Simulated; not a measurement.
# Molecular dynamics of KH17O9 (part 1 of 2)

System: KH17O9 (disordered cell, 27 atoms in the cell).
Method: DFT PBE-D3(BJ), scalar-relativistic, plane waves, PAW, no spin polarisation.

It belongs to a series of runs on one base structure; here: dynamics from the start. Figures and captions count atoms from 1; the log counts them from 0 in places.

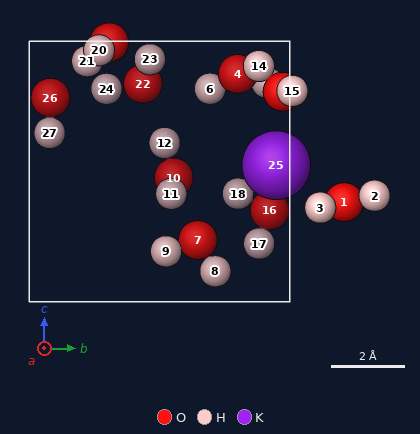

**Figure 1.** The input geometry (spheres-only view of the cell of the calculation, along the a axis; atoms are numbered from 1 in the order of the input).

## Results in brief

- outcome: finished
- mean temperature over the second half: 407 K
- trajectory: 300 steps, 225 fs
- ensemble: nvt_langevin
- temperature in the input: 400.0 K
- time step: 0.75 fs
- electrons treated: 80
- potential energy (free energy of the electrons) (last step): −6919.4645 eV
- Fermi energy (last step): −0.640 eV
- largest force (length of the vector) (last step): 2.134 eV/Å
- hardware: 1 thread of Arm Neoverse V2, 24 GiB of memory available, shared host
- wall time: 8 min
- peak memory: 0.39 GiB

The input asks for low accuracy. The k-point mesh is coarse for a cell of this size, so the results may not be converged. So short a trajectory is not equilibrated. The logged temperature at the start can lie below the typed one, since it is counted over all degrees of freedom.

## Input
```yaml
accuracy: low
crystal:
  lattice:
    - [7.173877, 0.0, 0.0]
    - [0.0, 7.173877, 0.0]
    - [0.0, 0.0, 7.173877]
  atoms:
    - { symbol: O, position: [0.8195084, 0.20869656, 0.38231634] }
    - { symbol: H, position: [0.88586933, 0.32561573, 0.40693012] }
    - { symbol: H, position: [0.92033261, 0.11734953, 0.36107508] }
    - { symbol: O, position: [0.36556875, 0.80032272, 0.87473007] }
    - { symbol: H, position: [0.27824788, 0.91254285, 0.84129143] }
    - { symbol: H, position: [0.30388186, 0.69379633, 0.81770659] }
    - { symbol: O, position: [0.42368787, 0.64716659, 0.23638962] }
    - { symbol: H, position: [0.40484252, 0.71422663, 0.11661625] }
    - { symbol: H, position: [0.46691377, 0.52502559, 0.19321752] }
    - { symbol: O, position: [0.06935548, 0.55463566, 0.47632103] }
    - { symbol: H, position: [0.19065405, 0.54486843, 0.41414177] }
    - { symbol: H, position: [0.09065567, 0.51947415, 0.60945346] }
    - { symbol: O, position: [0.80447164, 0.97254503, 0.80644479] }
    - { symbol: H, position: [0.78678871, 0.88130465, 0.90482416] }
    - { symbol: H, position: [0.9402329, 1.00990092, 0.80933473] }
    - { symbol: O, position: [0.08450503, 0.92267879, 0.35051553] }
    - { symbol: H, position: [0.11491463, 0.882505, 0.2229061] }
    - { symbol: H, position: [0.0625347, 0.8009951, 0.41462889] }
    - { symbol: O, position: [0.47726626, 0.30634412, 0.99609844] }
    - { symbol: H, position: [0.60425093, 0.26761679, 0.96531443] }
    - { symbol: H, position: [0.39360732, 0.22194121, 0.9233591] }
    - { symbol: O, position: [0.09731591, 0.43616476, 0.83708951] }
    - { symbol: H, position: [0.19201588, 0.46280208, 0.93067904] }
    - { symbol: H, position: [0.11613426, 0.29616632, 0.81744152] }
    - { symbol: K, position: [0.56601265, -0.05181865, 0.52411115] }
    - { symbol: O, position: [0.16647003, 0.08076131, 0.78338949] }
    - { symbol: H, position: [0.16106126, 0.07777769, 0.64793735] }
basis:
  ecutwfc: 420.0
kpoints:
  mp_grid: { grid: [1, 1, 1] }
hamiltonian:
  xc: pbe
  dispersion: d3bj
scf:
  occupations: { method: fermi_dirac, width: 0.02 }
  lower_state_search: "off"
md:
  timestep: 0.75
  n_steps: 300
  ensemble: nvt_langevin
  temperature: 400.0
  initial_velocities: maxwell_boltzmann
  seed: 924812
  friction: 0.02
```

Launched with:
```bash
dft run input.yaml --threads 1 --pin off --max-ram 3072MiB --backend cpu --events-out ev --progress --plain --runs-dir out
```

## Output
```
Warning: md: disabling space-group detection — thermal motion breaks the input geometry's symmetry, so no spatial operation reduces the k-mesh or symmetrises the density; time reversal is kept, so that k and −k are solved as one point where they differ and the mesh holds both, and exact exchange and, on two spinor components, a DFT+U term hold to it where the run has them: on two components no moment then forms, and a state that bears one, which a typed moment (crystal.atoms[].spin; refused beside efield: under a hybrid functional) reaches, can lie lower, under hf by electronvolts; crystal.symmetry.detect: false (a key that needs symmetry detection or time reversal refuses this as the deck is read) with time_reversal: false beside it drops time reversal too
Engine: dft, aarch64-unknown-linux-gnu
Pseudopotentials: kind: paw
Pseudopotential: O, paw, valence charge 6, recommended cutoff 420 eV (normal), O.paw
Pseudopotential: H, paw, valence charge 1, recommended cutoff 420 eV (normal), H.paw
Pseudopotential: K, paw, valence charge 9, recommended cutoff 420 eV (normal), K.paw
Functional definition: PBE
  parameter kappa = 0.804
  parameter beta = 0.06672455060314922
  exchange = pbe_x(kappa = kappa, mu = beta*pi^2/3)
  correlation = pbe_c(beta = beta)
Crystal: 27 atoms, lattice volume = 369.200 Å³
Basis set: ecut = 420 eV, 7123 PW (Γ), exchange–correlation on 96×96×96 points (8 copies of the dense FFT grid, shifted against one another)
Bands: 67, of which v1, the nominal top of the filled ones, is band 40 counted from 1 (39 counted from 0)
Symmetry: 1 space group operations
k-points: 1
Non-local potential: O, projectors of the file, l = 0: 2, l = 1: 2, l = 2: 1
Non-local potential: H, projectors of the file, l = 0: 2, l = 1: 1
Non-local potential: K, projectors of the file, l = 0: 3, l = 1: 2, l = 2: 2
PAW form: soft (Blöchl's): semilocal exchange-correlation on the pseudo side does not see the compensation charge
PAW one-centre angular grid: O, 110 points (default); XC on 64 Gauss nodes
PAW one-centre angular grid: H, 110 points (default); XC on 64 Gauss nodes
PAW one-centre angular grid: K, 110 points (default); XC on 64 Gauss nodes
Initial density: superposition of atomic densities (neutral atoms: chi_scale 0, normalization atom), corrected by the library's trained network
Initial wavefunctions: pseudopotential atomic-orbital guess
Functional: x = pbe(κ = 0.804, μ = 0.2195149727645171), c = pbe(β = 0.06672455060314922)
SCF iter   1: F=—  HF=-6920.545047 eV  |F-HF|=—  |Δ(HF+E_count)|=         —  Δρ=2.66e-3  dr2=2.93e-2  ethr=1.77e-3  ⟨swp⟩=6.0  Hψ=314  notcnv=0  defer=16
preconditioner: auto → Resta (q_TF=auto, 2.114 Å⁻¹)  ε∞=2.1  [insulator: Δε(μ)=4.020 eV  Ē_g=16.554 eV  σ=0.020 eV  W_gap=1.00  n_scr=56 (ndim 8)  ℏωp=17.1 eV  f_vac=0.362  D(μ)=0.00/eV (n_scr^D=0)  ε∞_Penn≈2.1]
SCF iter   2: F=—  HF=-6920.531057 eV  |F-HF|=—  |Δ(HF+E_count)|=   1.40e-2  Δρ=1.42e-3  dr2=6.28e-3  ethr=3.66e-5  ⟨swp⟩=2.0  Hψ=116  notcnv=0  defer=20
SCF iter   3: F=—  HF=-6920.528870 eV  |F-HF|=—  |Δ(HF+E_count)|=   2.19e-3  Δρ=5.83e-4  dr2=1.84e-3  ethr=7.85e-6  ⟨swp⟩=2.0  Hψ=85  notcnv=0  defer=20
SCF iter   4: F=—  HF=-6920.528193 eV  |F-HF|=—  |Δ(HF+E_count)|=   6.77e-4  Δρ=2.07e-4  dr2=1.76e-4  ethr=2.29e-6  ⟨swp⟩=3.0  Hψ=87  notcnv=0  defer=20
SCF iter   5: F=—  HF=-6920.528155 eV  |F-HF|=—  |Δ(HF+E_count)|=   3.84e-5  Δρ=1.08e-4  dr2=3.72e-5  ethr=2.20e-7  ⟨swp⟩=2.0  Hψ=87  notcnv=0  defer=20
SCF iter   6: F=—  HF=-6920.528148 eV  |F-HF|=—  |Δ(HF+E_count)|=   6.51e-6  Δρ=2.35e-5  dr2=2.04e-6  ethr=4.65e-8  ⟨swp⟩=2.0  Hψ=82  notcnv=0  defer=20
SCF iter   7: F=—  HF=-6920.528153 eV  |F-HF|=—  |Δ(HF+E_count)|=   5.12e-6  Δρ=7.74e-6  dr2=1.97e-7  ethr=2.55e-9  ⟨swp⟩=2.0  Hψ=74  notcnv=0  defer=20
SCF iter   8: F=—  HF=-6920.528153 eV  |F-HF|=—  |Δ(HF+E_count)|=   1.21e-7  Δρ=4.35e-6  dr2=5.31e-8  ethr=2.47e-10  ⟨swp⟩=2.0  Hψ=86  notcnv=0  defer=20
SCF iter   9: F=-6920.528153 eV  HF=-6920.528153 eV  |F-HF|=2.32e-9  |Δ(HF+E_count)|=   2.25e-8  Δρ=7.62e-7  dr2=2.04e-9  ethr=3.37e-11  ⟨swp⟩=5.0  Hψ=183  notcnv=0
SCF 1 converged in 9 iterations: F = -6920.528153 eV  dr2 = 2.04e-9
  greatest PAW one-centre occupation: 0.987 electrons in one spin orbital (limit 2), on the K atom at site 24 (counted from 0), in its partial waves of l = 0
md step     0: t =     0.00 fs  T =   385.2 K  F+E_penalty+E_count = -6920.52815325 eV  E_kin = 1.344304 eV  (9 SCF iters)
Initial density: handed on by an earlier stage of this run
Initial wavefunctions: those handed on with the density
iter 1 solved again at ethr=4.41e-5 eV; its pass at ethr=3.10e-3 eV (dr2=3.53e-2 eV) is discarded
SCF iter   1: F=—  HF=-6920.459304 eV  |F-HF|=—  |Δ(HF+E_count)|=         —  Δρ=4.45e-3  dr2=3.66e-2  ethr=4.41e-5  ⟨swp⟩=7.0  Hψ=341  notcnv=0
preconditioner: auto → Resta (q_TF=auto, 2.114 Å⁻¹)  ε∞=2.1  [insulator: Δε(μ)=3.865 eV  Ē_g=16.576 eV  σ=0.020 eV  W_gap=1.00  n_scr=56 (ndim 8)  ℏωp=17.1 eV  f_vac=0.365  D(μ)=0.00/eV (n_scr^D=0)  ε∞_Penn≈2.1]
SCF iter   2: F=—  HF=-6920.453023 eV  |F-HF|=—  |Δ(HF+E_count)|=   6.28e-3  Δρ=1.97e-3  dr2=5.44e-3  ethr=4.41e-5  ⟨swp⟩=5.0  Hψ=134  notcnv=0
SCF iter   3: F=—  HF=-6920.452716 eV  |F-HF|=—  |Δ(HF+E_count)|=   3.07e-4  Δρ=9.02e-4  dr2=1.20e-3  ethr=6.80e-6  ⟨swp⟩=2.0  Hψ=118  notcnv=0
SCF iter   4: F=—  HF=-6920.452845 eV  |F-HF|=—  |Δ(HF+E_count)|=   1.29e-4  Δρ=1.86e-4  dr2=1.10e-4  ethr=1.49e-6  ⟨swp⟩=2.0  Hψ=102  notcnv=0
SCF iter   5: F=—  HF=-6920.452860 eV  |F-HF|=—  |Δ(HF+E_count)|=   1.47e-5  Δρ=7.08e-5  dr2=1.95e-5  ethr=1.38e-7  ⟨swp⟩=3.0  Hψ=99  notcnv=0
SCF iter   6: F=—  HF=-6920.452852 eV  |F-HF|=—  |Δ(HF+E_count)|=   8.25e-6  Δρ=2.03e-5  dr2=2.08e-6  ethr=2.44e-8  ⟨swp⟩=2.0  Hψ=86  notcnv=0
SCF iter   7: F=—  HF=-6920.452852 eV  |F-HF|=—  |Δ(HF+E_count)|=   5.34e-7  Δρ=1.21e-5  dr2=4.20e-7  ethr=2.60e-9  ⟨swp⟩=2.0  Hψ=104  notcnv=0
SCF iter   8: F=-6920.452852 eV  HF=-6920.452852 eV  |F-HF|=1.59e-9  |Δ(HF+E_count)|=   7.67e-8  Δρ=1.89e-6  dr2=1.02e-8  ethr=3.37e-11  ⟨swp⟩=4.0  Hψ=256  notcnv=0
SCF 2 converged in 8 iterations: F = -6920.452852 eV  dr2 = 1.02e-8
md step     1: t =     0.75 fs  T =   363.4 K  F+E_penalty+E_count = -6920.45285209 eV  E_kin = 1.268311 eV  (8 SCF iters, 3 dispersion substeps)
[... from here on the SCF iterations and repeated set-up lines of each step are left out, up to the last step ...]
md step     2: t =     1.50 fs  T =   307.6 K  F+E_penalty+E_count = -6920.24635409 eV  E_kin = 1.073432 eV  (8 SCF iters, 3 dispersion substeps)
md step     3: t =     2.25 fs  T =   270.4 K  F+E_penalty+E_count = -6920.08902043 eV  E_kin = 0.943781 eV  (8 SCF iters, 3 dispersion substeps)
md step     4: t =     3.00 fs  T =   268.4 K  F+E_penalty+E_count = -6920.09820113 eV  E_kin = 0.936615 eV  (8 SCF iters, 3 dispersion substeps)
md step     5: t =     3.75 fs  T =   289.5 K  F+E_penalty+E_count = -6920.16695065 eV  E_kin = 1.010393 eV  (6 SCF iters, 3 dispersion substeps)
md step     6: t =     4.50 fs  T =   273.5 K  F+E_penalty+E_count = -6920.17636953 eV  E_kin = 0.954598 eV  (7 SCF iters, 3 dispersion substeps)
md step     7: t =     5.25 fs  T =   259.1 K  F+E_penalty+E_count = -6920.10572819 eV  E_kin = 0.904425 eV  (7 SCF iters, 3 dispersion substeps)
md step     8: t =     6.00 fs  T =   254.4 K  F+E_penalty+E_count = -6920.00350555 eV  E_kin = 0.887900 eV  (7 SCF iters, 3 dispersion substeps)
md step     9: t =     6.75 fs  T =   228.8 K  F+E_penalty+E_count = -6919.93432824 eV  E_kin = 0.798649 eV  (7 SCF iters, 3 dispersion substeps)
md step    10: t =     7.50 fs  T =   232.9 K  F+E_penalty+E_count = -6919.94000554 eV  E_kin = 0.812862 eV  (7 SCF iters, 3 dispersion substeps)
md step    11: t =     8.25 fs  T =   248.7 K  F+E_penalty+E_count = -6920.00369540 eV  E_kin = 0.868138 eV  (6 SCF iters, 3 dispersion substeps)
md step    12: t =     9.00 fs  T =   274.7 K  F+E_penalty+E_count = -6920.08853208 eV  E_kin = 0.958793 eV  (7 SCF iters, 3 dispersion substeps)
md step    13: t =     9.75 fs  T =   277.8 K  F+E_penalty+E_count = -6920.15137310 eV  E_kin = 0.969460 eV  (6 SCF iters, 3 dispersion substeps)
md step    14: t =    10.50 fs  T =   283.7 K  F+E_penalty+E_count = -6920.15131584 eV  E_kin = 0.989985 eV  (7 SCF iters, 3 dispersion substeps)
md step    15: t =    11.25 fs  T =   255.6 K  F+E_penalty+E_count = -6920.07142557 eV  E_kin = 0.892139 eV  (7 SCF iters, 3 dispersion substeps)
md step    16: t =    12.00 fs  T =   233.6 K  F+E_penalty+E_count = -6919.96443966 eV  E_kin = 0.815204 eV  (7 SCF iters, 3 dispersion substeps)
md step    17: t =    12.75 fs  T =   215.0 K  F+E_penalty+E_count = -6919.92821898 eV  E_kin = 0.750220 eV  (7 SCF iters, 3 dispersion substeps)
md step    18: t =    13.50 fs  T =   234.6 K  F+E_penalty+E_count = -6919.97868969 eV  E_kin = 0.818745 eV  (7 SCF iters, 3 dispersion substeps)
md step    19: t =    14.25 fs  T =   250.7 K  F+E_penalty+E_count = -6920.02558621 eV  E_kin = 0.874882 eV  (6 SCF iters, 3 dispersion substeps)
md step    20: t =    15.00 fs  T =   238.6 K  F+E_penalty+E_count = -6920.00977476 eV  E_kin = 0.832600 eV  (8 SCF iters, 3 dispersion substeps)
md step    21: t =    15.75 fs  T =   249.0 K  F+E_penalty+E_count = -6919.95954489 eV  E_kin = 0.868846 eV  (6 SCF iters, 3 dispersion substeps)
md step    22: t =    16.50 fs  T =   239.6 K  F+E_penalty+E_count = -6919.93969641 eV  E_kin = 0.836168 eV  (7 SCF iters, 3 dispersion substeps)
md step    23: t =    17.25 fs  T =   235.8 K  F+E_penalty+E_count = -6919.96662514 eV  E_kin = 0.822801 eV  (7 SCF iters, 3 dispersion substeps)
md step    24: t =    18.00 fs  T =   253.5 K  F+E_penalty+E_count = -6920.04265926 eV  E_kin = 0.884767 eV  (7 SCF iters, 3 dispersion substeps)
md step    25: t =    18.75 fs  T =   281.0 K  F+E_penalty+E_count = -6920.15553527 eV  E_kin = 0.980708 eV  (7 SCF iters, 3 dispersion substeps)
md step    26: t =    19.50 fs  T =   295.6 K  F+E_penalty+E_count = -6920.23890408 eV  E_kin = 1.031712 eV  (6 SCF iters, 3 dispersion substeps)
md step    27: t =    20.25 fs  T =   296.4 K  F+E_penalty+E_count = -6920.24258693 eV  E_kin = 1.034568 eV  (7 SCF iters, 3 dispersion substeps)
md step    28: t =    21.00 fs  T =   285.7 K  F+E_penalty+E_count = -6920.16939086 eV  E_kin = 0.997216 eV  (6 SCF iters, 3 dispersion substeps)
md step    29: t =    21.75 fs  T =   252.4 K  F+E_penalty+E_count = -6920.08234366 eV  E_kin = 0.880781 eV  (6 SCF iters, 3 dispersion substeps)
md step    30: t =    22.50 fs  T =   248.4 K  F+E_penalty+E_count = -6920.04760989 eV  E_kin = 0.866891 eV  (8 SCF iters, 3 dispersion substeps)
md step    31: t =    23.25 fs  T =   263.2 K  F+E_penalty+E_count = -6920.06596212 eV  E_kin = 0.918502 eV  (7 SCF iters, 3 dispersion substeps)
md step    32: t =    24.00 fs  T =   266.0 K  F+E_penalty+E_count = -6920.06956889 eV  E_kin = 0.928213 eV  (7 SCF iters, 3 dispersion substeps)
md step    33: t =    24.75 fs  T =   244.6 K  F+E_penalty+E_count = -6920.01633074 eV  E_kin = 0.853513 eV  (7 SCF iters)
md step    34: t =    25.50 fs  T =   230.3 K  F+E_penalty+E_count = -6919.93988238 eV  E_kin = 0.803643 eV  (7 SCF iters)
md step    35: t =    26.25 fs  T =   224.2 K  F+E_penalty+E_count = -6919.87957512 eV  E_kin = 0.782588 eV  (7 SCF iters)
md step    36: t =    27.00 fs  T =   241.1 K  F+E_penalty+E_count = -6919.86816233 eV  E_kin = 0.841496 eV  (7 SCF iters)
md step    37: t =    27.75 fs  T =   253.4 K  F+E_penalty+E_count = -6919.90845402 eV  E_kin = 0.884296 eV  (7 SCF iters)
md step    38: t =    28.50 fs  T =   271.2 K  F+E_penalty+E_count = -6919.96814976 eV  E_kin = 0.946625 eV  (6 SCF iters)
md step    39: t =    29.25 fs  T =   278.6 K  F+E_penalty+E_count = -6920.01104775 eV  E_kin = 0.972195 eV  (6 SCF iters)
md step    40: t =    30.00 fs  T =   270.2 K  F+E_penalty+E_count = -6920.00671613 eV  E_kin = 0.943051 eV  (8 SCF iters)
md step    41: t =    30.75 fs  T =   269.4 K  F+E_penalty+E_count = -6919.96072136 eV  E_kin = 0.940101 eV  (7 SCF iters)
md step    42: t =    31.50 fs  T =   258.9 K  F+E_penalty+E_count = -6919.89796441 eV  E_kin = 0.903643 eV  (7 SCF iters)
md step    43: t =    32.25 fs  T =   256.4 K  F+E_penalty+E_count = -6919.84637939 eV  E_kin = 0.895000 eV  (7 SCF iters)
md step    44: t =    33.00 fs  T =   233.8 K  F+E_penalty+E_count = -6919.82231217 eV  E_kin = 0.816099 eV  (7 SCF iters)
md step    45: t =    33.75 fs  T =   216.1 K  F+E_penalty+E_count = -6919.80081278 eV  E_kin = 0.754076 eV  (7 SCF iters)
md step    46: t =    34.50 fs  T =   194.7 K  F+E_penalty+E_count = -6919.75591453 eV  E_kin = 0.679398 eV  (7 SCF iters)
md step    47: t =    35.25 fs  T =   183.6 K  F+E_penalty+E_count = -6919.72354556 eV  E_kin = 0.640718 eV  (7 SCF iters)
md step    48: t =    36.00 fs  T =   184.5 K  F+E_penalty+E_count = -6919.74602899 eV  E_kin = 0.643970 eV  (7 SCF iters)
md step    49: t =    36.75 fs  T =   214.7 K  F+E_penalty+E_count = -6919.81790624 eV  E_kin = 0.749291 eV  (7 SCF iters)
md step    50: t =    37.50 fs  T =   246.2 K  F+E_penalty+E_count = -6919.90619292 eV  E_kin = 0.859377 eV  (8 SCF iters)
md step    51: t =    38.25 fs  T =   274.5 K  F+E_penalty+E_count = -6919.99499915 eV  E_kin = 0.958053 eV  (7 SCF iters)
md step    52: t =    39.00 fs  T =   304.6 K  F+E_penalty+E_count = -6920.07533258 eV  E_kin = 1.063034 eV  (7 SCF iters)
md step    53: t =    39.75 fs  T =   312.4 K  F+E_penalty+E_count = -6920.14308686 eV  E_kin = 1.090364 eV  (7 SCF iters)
md step    54: t =    40.50 fs  T =   341.8 K  F+E_penalty+E_count = -6920.18682007 eV  E_kin = 1.192893 eV  (6 SCF iters)
md step    55: t =    41.25 fs  T =   329.5 K  F+E_penalty+E_count = -6920.18771372 eV  E_kin = 1.149975 eV  (7 SCF iters)
md step    56: t =    42.00 fs  T =   321.0 K  F+E_penalty+E_count = -6920.13555412 eV  E_kin = 1.120355 eV  (7 SCF iters)
md step    57: t =    42.75 fs  T =   291.2 K  F+E_penalty+E_count = -6920.05999722 eV  E_kin = 1.016137 eV  (7 SCF iters)
md step    58: t =    43.50 fs  T =   285.1 K  F+E_penalty+E_count = -6919.99811731 eV  E_kin = 0.994880 eV  (7 SCF iters)
md step    59: t =    44.25 fs  T =   262.3 K  F+E_penalty+E_count = -6919.94975915 eV  E_kin = 0.915300 eV  (7 SCF iters)
md step    60: t =    45.00 fs  T =   258.1 K  F+E_penalty+E_count = -6919.91005925 eV  E_kin = 0.900741 eV  (8 SCF iters)
md step    61: t =    45.75 fs  T =   262.8 K  F+E_penalty+E_count = -6919.87207035 eV  E_kin = 0.917279 eV  (7 SCF iters)
md step    62: t =    46.50 fs  T =   246.7 K  F+E_penalty+E_count = -6919.85324826 eV  E_kin = 0.860870 eV  (7 SCF iters)
md step    63: t =    47.25 fs  T =   259.2 K  F+E_penalty+E_count = -6919.86869377 eV  E_kin = 0.904479 eV  (6 SCF iters)
md step    64: t =    48.00 fs  T =   264.8 K  F+E_penalty+E_count = -6919.88740227 eV  E_kin = 0.924210 eV  (7 SCF iters)
md step    65: t =    48.75 fs  T =   264.2 K  F+E_penalty+E_count = -6919.90524101 eV  E_kin = 0.922032 eV  (7 SCF iters, 3 dispersion substeps)
md step    66: t =    49.50 fs  T =   284.4 K  F+E_penalty+E_count = -6919.92709625 eV  E_kin = 0.992411 eV  (6 SCF iters, 3 dispersion substeps)
md step    67: t =    50.25 fs  T =   289.8 K  F+E_penalty+E_count = -6919.95202218 eV  E_kin = 1.011533 eV  (7 SCF iters, 3 dispersion substeps)
md step    68: t =    51.00 fs  T =   301.8 K  F+E_penalty+E_count = -6919.95885243 eV  E_kin = 1.053258 eV  (7 SCF iters, 3 dispersion substeps)
md step    69: t =    51.75 fs  T =   303.6 K  F+E_penalty+E_count = -6919.95172866 eV  E_kin = 1.059427 eV  (7 SCF iters, 3 dispersion substeps)
md step    70: t =    52.50 fs  T =   313.3 K  F+E_penalty+E_count = -6919.94382408 eV  E_kin = 1.093486 eV  (8 SCF iters, 3 dispersion substeps)
md step    71: t =    53.25 fs  T =   318.7 K  F+E_penalty+E_count = -6919.92487415 eV  E_kin = 1.112385 eV  (7 SCF iters, 3 dispersion substeps)
md step    72: t =    54.00 fs  T =   297.2 K  F+E_penalty+E_count = -6919.88169395 eV  E_kin = 1.037403 eV  (6 SCF iters, 3 dispersion substeps)
md step    73: t =    54.75 fs  T =   294.4 K  F+E_penalty+E_count = -6919.81790704 eV  E_kin = 1.027327 eV  (7 SCF iters, 3 dispersion substeps)
md step    74: t =    55.50 fs  T =   299.3 K  F+E_penalty+E_count = -6919.76289083 eV  E_kin = 1.044616 eV  (7 SCF iters, 3 dispersion substeps)
md step    75: t =    56.25 fs  T =   272.6 K  F+E_penalty+E_count = -6919.73768456 eV  E_kin = 0.951266 eV  (7 SCF iters, 3 dispersion substeps)
automatic band count: iteration 1 solves 46 bands in place of 67: the levels show a gap, and the empty bands left out lie too high to hold charge; the band table lists the bands solved (type scf.n_extra_bands for more)
preconditioner: auto → Resta (q_TF=auto, 2.114 Å⁻¹)  ε∞=2.5  [insulator: Δε(μ)=3.692 eV  Ē_g=13.779 eV  σ=0.020 eV  W_gap=1.00  n_scr=56 (ndim 8)  ℏωp=17.1 eV  f_vac=0.372  D(μ)=0.00/eV (n_scr^D=0)  ε∞_Penn≈2.5]
md step
[...]
SCF iter   5: F=—  HF=-6919.464533 eV  |F-HF|=—  |Δ(HF+E_count)|=   1.20e-4  Δρ=7.50e-5  dr2=1.77e-5  ethr=6.85e-8  ⟨swp⟩=2.0  Hψ=105  notcnv=0
SCF iter   6: F=—  HF=-6919.464523 eV  |F-HF|=—  |Δ(HF+E_count)|=   9.64e-6  Δρ=1.70e-5  dr2=9.50e-7  ethr=2.21e-8  ⟨swp⟩=2.0  Hψ=94  notcnv=0
SCF iter   7: F=—  HF=-6919.464524 eV  |F-HF|=—  |Δ(HF+E_count)|=   3.22e-7  Δρ=7.68e-6  dr2=1.56e-7  ethr=1.19e-9  ⟨swp⟩=2.0  Hψ=105  notcnv=0
SCF iter   8: F=-6919.464524 eV  HF=-6919.464524 eV  |F-HF|=1.85e-9  |Δ(HF+E_count)|=   3.50e-8  Δρ=2.14e-6  dr2=1.17e-8  ethr=3.37e-11  ⟨swp⟩=5.0  Hψ=208  notcnv=0
SCF 301 converged in 8 iterations: F = -6919.464524 eV  dr2 = 1.17e-8
md step   300: t =   225.00 fs  T =   366.8 K  F+E_penalty+E_count = -6919.46452356 eV  E_kin = 1.280008 eV  (8 SCF iters, 3 dispersion substeps)
```
